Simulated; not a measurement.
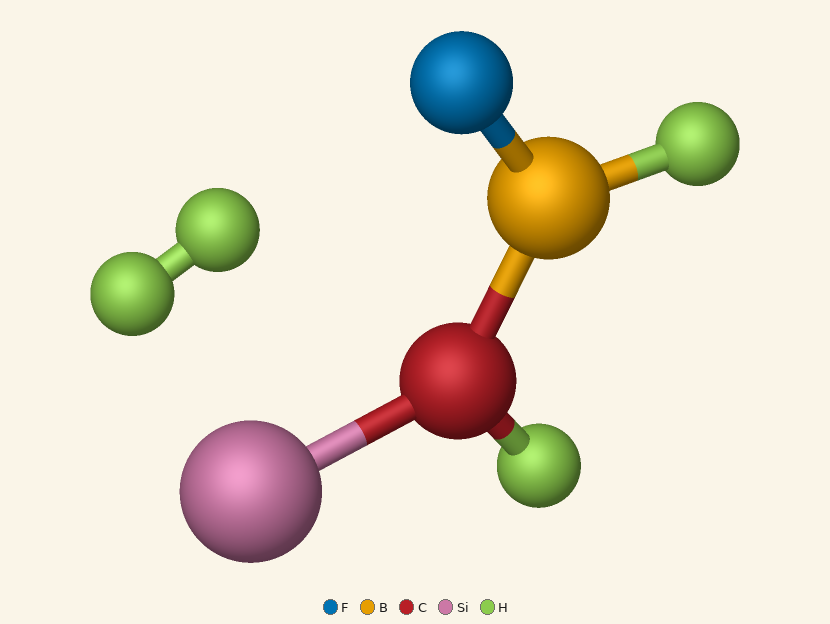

The computed structure is the end point of a PBE0-D4/def2-TZVP optimisation. No frequency run is at hand to confirm it as a minimum. Level of theory: RKS PBE0-D4/def2-TZVPP.

Predict the main results.

The species is CH4BFSi.
- HOMO energy (Kohn–Sham orbital): −7.21 eV
- LUMO energy (Kohn–Sham orbital): −2.15 eV
- HOMO–LUMO gap: 5.05 eV
- dispersion correction: −13.0 kJ/mol

The PBE0-D4/def2-TZVPP run behind this (8 atoms in its input) took 3.2 s on 2 threads of Arm Neoverse V2. The host was shared with other jobs. The program was a development build.
